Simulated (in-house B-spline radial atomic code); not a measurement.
The Np²⁴⁺ ion; electrons: [Xe] 4f14 9p1 (open shells shared over both j by 2j + 1). Theory: Dirac-Hartree-Fock, average of configuration, Fermi nucleus, basis-set limit (computed with an in-house B-spline radial code).

Wanted: the large and small radial components of the 9p3/2 spinor.

The spinor has κ = −2: the large component has l = 1 and 7 radial nodes (r = 0.0610, 0.168, 0.367, 0.703, 1.20, 1.88 and 2.89 bohr), the small one has l = 2. The small component carries 0.018 % of the norm; ⟨r⟩ = 3.38 bohr and the eigenvalue is −150.0 eV.

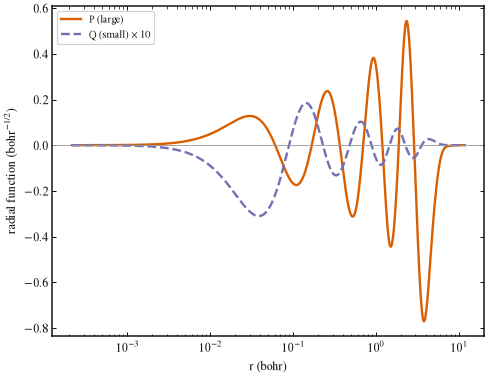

The calculation behind this took 1.5 s of wall time on one thread (processor not recorded).
